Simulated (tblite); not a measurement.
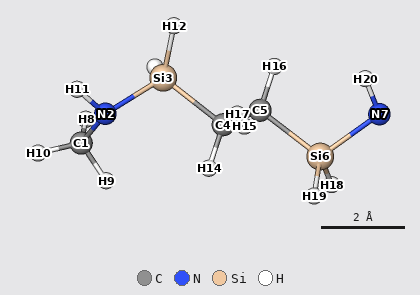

Fig. 1: The structure as given in the input (ball-and-stick view, seen at a tilt; atoms are numbered from 1 in the order of the input). Bond lengths as drawn: C–C 1.49 Å, C–H 1.10 to 1.13 Å, C–N 1.46 Å, C–Si 1.85 to 1.86 Å, H–N 1.03 to 1.04 Å, H–Si 1.47 to 1.48 Å and N–Si 1.77 to 1.80 Å.

# Run report: C3H13N2Si2, geometry relaxation

The run: geometry relaxation of C3H13N2Si2, multiplicity 2, SMILES CN[SiH2]CC[SiH2][NH]. Method and program: GFN2-xTB geometry optimisation, gas phase (tblite 0.8.0).

It belongs to a series of runs on one base structure; here: H removed from N.

**Input**
```
{"job": {"kind": "relax", "xc": "GFN2-xTB", "basis": "xTB"}, "charge": 0, "multiplicity": 2}
C     -3.237700    -0.335800     0.240200
N     -2.313500     0.785000     0.364700
Si    -1.155200     0.647200    -0.973000
C      0.242600    -0.431700    -0.394600
C      1.459100     0.369000    -0.069500
Si     2.868600    -0.684600     0.508600
N      4.359300    -0.076000    -0.300600
H     -3.419700    -0.594900    -0.834200
H     -2.722300    -1.215800     0.673900
H     -4.174700    -0.113200     0.777500
H     -2.799800     1.698900     0.415300
H     -0.671000     1.937700    -1.471000
H     -1.793900    -0.088400    -2.085300
H     -0.053700    -0.973800     0.551400
H      0.424800    -1.234500    -1.132900
H      1.788700     0.999600    -0.941900
H      1.230200     1.079900     0.759400
H      2.717200    -2.089700     0.081900
H      3.058600    -0.574800     1.971000
H      4.187200     0.906600    -0.553400
```

The first line tells a small driver script what to run in tblite; the rest is the geometry in Å.

Machine: 1 CPU thread, shared host.

Launch command:
```bash
OMP_NUM_THREADS=1 python <driver script> task.json out
```

**Output**
```
step      E/eV     max force
  0    -605.67544    3.920
  1    -606.10490    1.958
  2    -606.22196    1.535
  3    -606.26760    0.697
  4    -606.31534    0.547
  5    -606.37508    1.052
  6    -606.42342    1.004
  7    -606.46562    0.570
  8    -606.49728    0.413
  9    -606.52972    0.547
 10    -606.55511    0.520
 11    -606.57880    0.310
 12    -606.59371    0.223
 13    -606.60265    0.242
 14    -606.61172    0.266
 15    -606.62127    0.244
 16    -606.63151    0.263
 17    -606.63906    0.454
 18    -606.64703    0.238
 19    -606.65245    0.180
 20    -606.65934    0.185
 21    -606.66266    0.188
 22    -606.66678    0.168
 23    -606.66971    0.179
 24    -606.67344    0.168
 25    -606.67733    0.164
 26    -606.68156    0.158
 27    -606.68566    0.161
 28    -606.68949    0.190
 29    -606.69248    0.141
 30    -606.69470    0.105
 31    -606.69674    0.111
 32    -606.69905    0.133
 33    -606.70149    0.159
 34    -606.70384    0.120
 35    -606.70603    0.104
 36    -606.70829    0.151
 37    -606.71102    0.155
 38    -606.71461    0.181
 39    -606.71771    0.140
 40    -606.71983    0.114
 41    -606.72177    0.106
 42    -606.72350    0.170
 43    -606.72541    0.126
 44    -606.72773    0.116
 45    -606.72954    0.104
 46    -606.73131    0.099
 47    -606.73287    0.085
 48    -606.73391    0.088
 49    -606.73475    0.105
 50    -606.73572    0.087
 51    -606.73733    0.100
 52    -606.73902    0.113
 53    -606.74137    0.146
 54    -606.74440    0.154
 55    -606.74753    0.131
 56    -606.75030    0.122
 57    -606.75317    0.188
 58    -606.75562    0.207
 59    -606.75976    0.163
 60    -606.76460    0.122
 61    -606.76692    0.109
 62    -606.76885    0.104
 63    -606.77129    0.139
 64    -606.77385    0.170
 65    -606.77615    0.133
 66    -606.77771    0.088
 67    -606.77904    0.096
 68    -606.78020    0.094
 69    -606.78149    0.078
 70    -606.78237    0.071
 71    -606.78348    0.073
 72    -606.78463    0.060
 73    -606.78576    0.059
 74    -606.78654    0.057
 75    -606.78711    0.063
 76    -606.78762    0.051
 77    -606.78818    0.067
 78    -606.78894    0.074
 79    -606.78971    0.072
 80    -606.79057    0.065
 81    -606.79141    0.073
 82    -606.79238    0.076
 83    -606.79342    0.082
 84    -606.79443    0.099
 85    -606.79519    0.071
 86    -606.79618    0.089
 87    -606.79738    0.088
 88    -606.79997    0.098
 89    -606.80141    0.098
 90    -606.80261    0.057
 91    -606.80322    0.051
 92    -606.80387    0.050
 93    -606.80466    0.079
 94    -606.80576    0.072
 95    -606.80726    0.089
 96    -606.80889    0.089
 97    -606.81063    0.094
 98    -606.81206    0.093
 99    -606.81335    0.089
100    -606.81455    0.079
101    -606.81588    0.073
102    -606.81711    0.082
103    -606.81820    0.076
104    -606.81922    0.076
105    -606.82029    0.068
106    -606.82114    0.070
107    -606.82171    0.087
108    -606.82210    0.059
109    -606.82243    0.043
110    -606.82273    0.036
111    -606.82319    0.039
112    -606.82356    0.050
113    -606.82415    0.065
114    -606.82474    0.053
115    -606.82525    0.065
116    -606.82565    0.061
117    -606.82608    0.053
118    -606.82654    0.057
119    -606.82693    0.033
120    -606.82719    0.032
121    -606.82739    0.030
122    -606.82759    0.037
123    -606.82783    0.034
124    -606.82809    0.027
125    -606.82830    0.031
126    -606.82847    0.035
127    -606.82865    0.031
128    -606.82884    0.040
129    -606.82910    0.041
130    -606.82946    0.054
131    -606.82992    0.058
132    -606.83040    0.049
133    -606.83088    0.046
134    -606.83139    0.050
135    -606.83195    0.046
136    -606.83257    0.059
137    -606.83325    0.072
138    -606.83402    0.085
139    -606.83498    0.100
140    -606.83586    0.115
141    -606.83691    0.099
142    -606.83765    0.087
143    -606.83823    0.062
144    -606.83931    0.052
145    -606.84010    0.087
146    -606.84093    0.068
147    -606.84142    0.045
148    -606.84161    0.045
149    -606.84176    0.035
150    -606.84196    0.031
151    -606.84222    0.033
152    -606.84238    0.041
153    -606.84249    0.033
154    -606.84257    0.020
155    -606.84265    0.028
156    -606.84274    0.034
157    -606.84283    0.033
158    -606.84289    0.021
159    -606.84294    0.014
160    -606.84298    0.014
161    -606.84301    0.014
162    -606.84305    0.015
163    -606.84309    0.018
164    -606.84313    0.017
165    -606.84318    0.012
166    -606.84322    0.012
167    -606.84326    0.013
168    -606.84330    0.018
169    -606.84336    0.023
170    -606.84343    0.022
171    -606.84351    0.019
172    -606.84360    0.017
173    -606.84370    0.022
174    -606.84380    0.026
175    -606.84395    0.028
176    -606.84414    0.034
177    -606.84436    0.034
178    -606.84458    0.036
179    -606.84482    0.031
180    -606.84508    0.039
181    -606.84531    0.051
182    -606.84554    0.052
183    -606.84578    0.034
184    -606.84619    0.036
185    -606.84636    0.033
186    -606.84657    0.028
187    -606.84666    0.035
188    -606.84676    0.023
189    -606.84688    0.024
190    -606.84708    0.020
191    -606.84722    0.021
192    -606.84735    0.024
193    -606.84747    0.025
194    -606.84757    0.020
195    -606.84764    0.016
196    -606.84769    0.016
197    -606.84773    0.013
198    -606.84777    0.015
199    -606.84780    0.017
200    -606.84785    0.015
201    -606.84791    0.014
202    -606.84797    0.017
203    -606.84803    0.017
204    -606.84811    0.018
205    -606.84821    0.023
206    -606.84833    0.024
207    -606.84844    0.022
208    -606.84853    0.022
209    -606.84862    0.021
210    -606.84873    0.022
211    -606.84885    0.021
212    -606.84895    0.020
213    -606.84904    0.021
214    -606.84912    0.020
215    -606.84916    0.031
216    -606.84921    0.016
217    -606.84924    0.013
218    -606.84928    0.009
```

**Trajectory as extended XYZ (Å, eV, eV/Å), 5 of the 219 frames kept, from step=0 to step=218**
```
20
Properties=species:S:1:pos:R:3:forces:R:3 step=0 energy=-605.67544
C    -3.2377   -0.3358    0.2402   -0.1160  -0.3560   0.0440
N    -2.3135    0.7850    0.3647    0.2370   0.6780  -1.2670
Si   -1.1552    0.6472   -0.9730   -0.9470   0.8210   0.1020
C     0.2426   -0.4317   -0.3946    0.0370  -1.6150   1.0570
C     1.4591    0.3690   -0.0695   -0.3410   1.9630  -0.4550
Si    2.8686   -0.6846    0.5086    3.8350  -0.4850  -0.6500
N     4.3593   -0.0760   -0.3006   -2.7480  -0.1630   1.0120
H    -3.4197   -0.5949   -0.8342   -0.4590   0.1690   0.9240
H    -2.7223   -1.2158    0.6739   -0.5010   0.3840  -0.0190
H    -4.1747   -0.1132    0.7775    0.4220  -0.3380  -0.2910
H    -2.7998    1.6989    0.4153    0.3670  -0.9260  -0.0260
H    -0.6710    1.9377   -1.4710   -0.1080  -0.0110   0.1600
H    -1.7939   -0.0884   -2.0853    0.0690   0.1930  -0.0970
H    -0.0537   -0.9738    0.5514    0.1240   0.4180  -0.8360
H     0.4248   -1.2345   -1.1329    0.2020   0.4590   0.2420
H     1.7887    0.9996   -0.9419   -0.4180  -0.5830   0.7090
H     1.2302    1.0799    0.7594    0.0310  -0.3270  -0.6400
H     2.7172   -2.0897    0.0819   -0.0560   0.2210   0.1600
H     3.0586   -0.5748    1.9710   -0.2240  -0.0470  -0.1860
H     4.1872    0.9066   -0.5534    0.5920  -0.4550   0.0570
20
Properties=species:S:1:pos:R:3:forces:R:3 step=54 energy=-606.74440
C    -3.3210   -0.4037    0.3785   -0.0090  -0.0260   0.0190
N    -2.5089    0.7352    0.0113   -0.0450   0.0980   0.0140
Si   -1.1905    0.6707   -1.0947    0.0370  -0.0180   0.0630
C     0.2569   -0.4050   -0.3911   -0.0130   0.0080   0.0010
C     1.4621    0.4459   -0.1444    0.0580  -0.0420   0.0090
Si    3.0028   -0.6576    0.4855    0.0540   0.0720   0.0150
N     4.2524   -0.0613   -0.4200   -0.0760  -0.0740   0.0830
H    -4.0267   -0.6864   -0.4121    0.0250   0.0030   0.0270
H    -2.6735   -1.2559    0.5778   -0.0150   0.0140  -0.0190
H    -3.8911   -0.1776    1.2815    0.0380  -0.0310  -0.0050
H    -3.0614    1.5836    0.0113    0.1110  -0.1060  -0.0160
H    -0.7812    2.0721   -1.2047   -0.0380  -0.0460  -0.0360
H    -1.5424    0.0826   -2.3998    0.0380   0.0440  -0.0070
H    -0.0470   -0.9250    0.5199   -0.0180   0.1190  -0.0100
H     0.4960   -1.1743   -1.1273    0.0000   0.0480   0.0020
H     1.7944    0.9465   -1.0467   -0.0260  -0.0510   0.0030
H     1.3051    1.1887    0.6336   -0.0400  -0.0580  -0.0430
H     2.7142   -2.0294    0.0711   -0.0340   0.0090  -0.0680
H     2.8551   -0.5780    1.9517   -0.0020   0.0210  -0.0380
H     4.8996    0.6394   -0.0942   -0.0430   0.0150   0.0080
20
Properties=species:S:1:pos:R:3:forces:R:3 step=109 energy=-606.82243
C    -3.1682   -0.5174    0.4288   -0.0150  -0.0040   0.0160
N    -2.5416    0.7134    0.0000   -0.0200  -0.0050   0.0050
Si   -1.2046    0.8452   -1.0711   -0.0230   0.0170  -0.0200
C     0.1903   -0.2570   -0.3341   -0.0050   0.0010   0.0140
C     1.5395    0.3570   -0.5016    0.0180  -0.0040   0.0160
Si    2.8946   -0.7319    0.4610    0.0030   0.0030  -0.0050
N     4.3146   -0.0513   -0.0350   -0.0010   0.0150  -0.0080
H    -4.0155   -0.7948   -0.2083    0.0350   0.0000   0.0050
H    -2.4405   -1.3253    0.4000   -0.0010   0.0310  -0.0090
H    -3.5308   -0.4133    1.4554    0.0040  -0.0050  -0.0360
H    -3.1969    1.4804    0.0183    0.0090  -0.0070   0.0030
H    -0.8824    2.2716   -1.0392    0.0180  -0.0240   0.0110
H    -1.4341    0.3999   -2.4578    0.0300  -0.0040   0.0150
H    -0.0274   -0.3973    0.7251   -0.0250  -0.0060   0.0070
H     0.1612   -1.2370   -0.8129    0.0200   0.0100   0.0290
H     1.8572    0.4049   -1.5362   -0.0220   0.0040   0.0100
H     1.6023    1.3462   -0.0598   -0.0250  -0.0100  -0.0340
H     2.7611   -2.0662   -0.1234   -0.0100   0.0160  -0.0100
H     2.3567   -0.7323    1.8331    0.0100   0.0000  -0.0100
H     4.7593    0.7161    0.4451    0.0000  -0.0260   0.0000
20
Properties=species:S:1:pos:R:3:forces:R:3 step=164 energy=-606.84313
C    -3.2147   -0.5601    0.3379    0.0010   0.0030  -0.0090
N    -2.6259    0.7021   -0.0509   -0.0020   0.0040  -0.0010
Si   -1.1837    0.8864   -0.9669   -0.0120   0.0030   0.0020
C     0.1790   -0.1412   -0.0854   -0.0060   0.0110  -0.0050
C     1.5312    0.3567   -0.4697    0.0030  -0.0010  -0.0010
Si    2.9377   -0.7700    0.3585    0.0000   0.0050  -0.0020
N     4.3256   -0.0711   -0.1999   -0.0080  -0.0070   0.0000
H    -3.8869   -0.9596   -0.4291    0.0050  -0.0050   0.0070
H    -2.4227   -1.2846    0.5102   -0.0080   0.0010   0.0000
H    -3.7816   -0.4367    1.2631    0.0030  -0.0070  -0.0070
H    -3.3306    1.4168   -0.1559    0.0130  -0.0110   0.0000
H    -0.9138    2.3213   -0.9020    0.0050   0.0040   0.0020
H    -1.2168    0.4202   -2.3645   -0.0060   0.0060   0.0030
H     0.0332   -0.0661    0.9921    0.0000  -0.0030   0.0070
H     0.0670   -1.1899   -0.3635    0.0050   0.0010   0.0000
H     1.7097    0.3035   -1.5369    0.0010  -0.0050   0.0010
H     1.7028    1.3729   -0.1330   -0.0020   0.0000  -0.0010
H     2.7397   -2.0628   -0.2979   -0.0030  -0.0050   0.0050
H     2.5050   -0.8506    1.7634    0.0010   0.0070   0.0000
H     4.8407    0.6237    0.3177    0.0090   0.0000  -0.0010
20
Properties=species:S:1:pos:R:3:forces:R:3 step=218 energy=-606.84928
C    -3.1813   -0.6563    0.2299   -0.0030  -0.0010   0.0050
N    -2.6550    0.6620   -0.0469   -0.0040   0.0020   0.0010
Si   -1.1887    0.9885   -0.8813    0.0080   0.0010   0.0050
C     0.1740   -0.0550   -0.0211   -0.0050   0.0040   0.0000
C     1.5314    0.3705   -0.4657    0.0030   0.0010  -0.0020
Si    2.9108   -0.7424    0.4249   -0.0050  -0.0020   0.0070
N     4.2913   -0.3049   -0.3679    0.0020  -0.0040  -0.0020
H    -3.7622   -1.0599   -0.6063   -0.0020   0.0020   0.0000
H    -2.3558   -1.3341    0.4316   -0.0050  -0.0020  -0.0040
H    -3.8241   -0.6218    1.1115   -0.0020  -0.0010  -0.0020
H    -3.3979    1.3369   -0.1485    0.0020   0.0010   0.0020
H    -0.9763    2.4214   -0.6801   -0.0010  -0.0060  -0.0040
H    -1.1512    0.6428   -2.3125    0.0020   0.0020  -0.0030
H     0.0651    0.0596    1.0574    0.0020  -0.0010   0.0060
H     0.0154   -1.1068   -0.2599   -0.0030  -0.0080   0.0000
H     1.6840    0.2344   -1.5292    0.0000  -0.0020  -0.0060
H     1.7471    1.4006   -0.2050    0.0000   0.0050   0.0070
H     2.5317   -2.1015    0.0362    0.0080   0.0000  -0.0020
H     2.6164   -0.5307    1.8519   -0.0020   0.0050  -0.0040
H     4.9201    0.4074   -0.0317    0.0060   0.0030  -0.0020
```

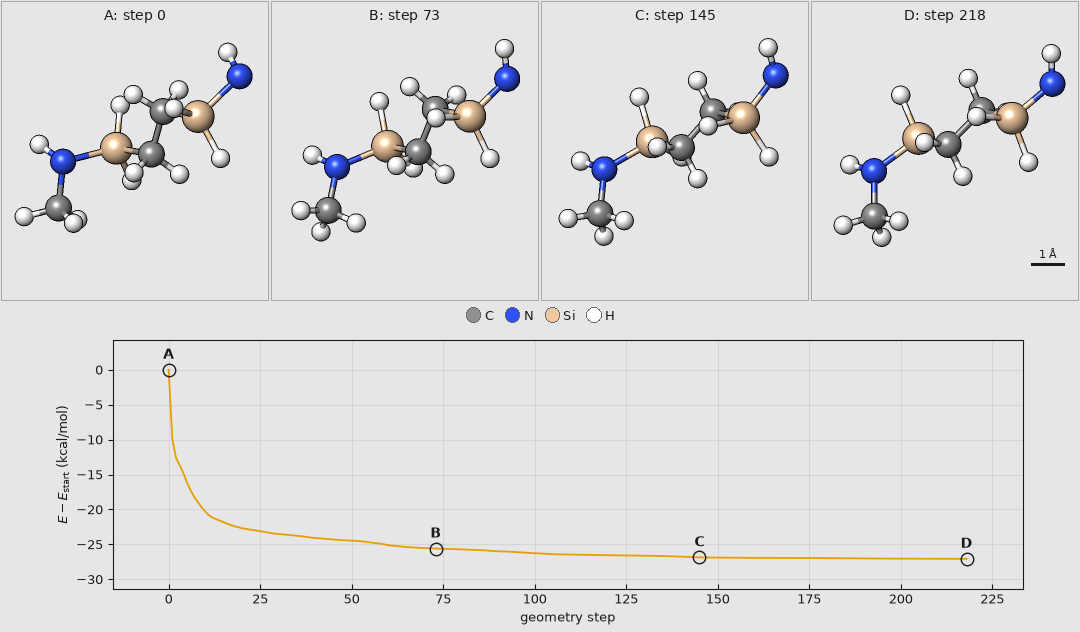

Fig. 2: Frames of the relaxation (ball-and-stick view, seen at a tilt) above the curves, on which the letters mark them (steps are counted from 0).

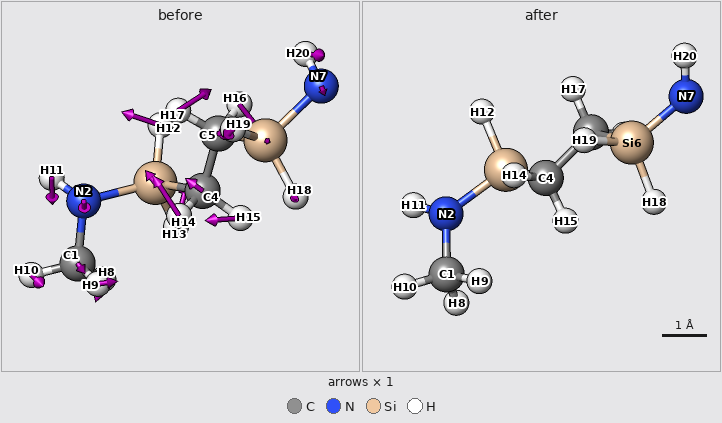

Fig. 3: Before (left) and after (right) the relaxation, at one scale (ball-and-stick view, seen at a tilt). The pink arrows give the displacements, at true length. The largest move after the best rigid fit is that of H14, 1.12 Å. By element the largest moves are H 1.12 Å, C 0.53 Å, N 0.53 Å, Si 0.39 Å. Distances before and after: Si6–N7 1.802 → 1.651 Å, C5–Si6 1.852 → 1.984 Å, Si3–C4 1.858 → 1.920 Å, N2–Si3 1.775 → 1.718 Å. Among the angles that change: C1–N2–Si3 106.8° → 125.2°, N7–Si6–H19 108.2° → 126.5°, Si6–N7–H20 107.1° → 123.3°. After 218 geometry steps the energy has fallen by 27.1 kcal/mol. The largest force component goes from 3.8 to 0.008 eV/Å. (Atoms are counted from 1 in the order of the input.)

**Results in brief**

- outcome: converged
- total energy: −606.8493 eV
- wall time: 2 s
- peak memory: 0.18 GiB

Hardware: one thread of Arm Neoverse V1. The machine was shared with other jobs.
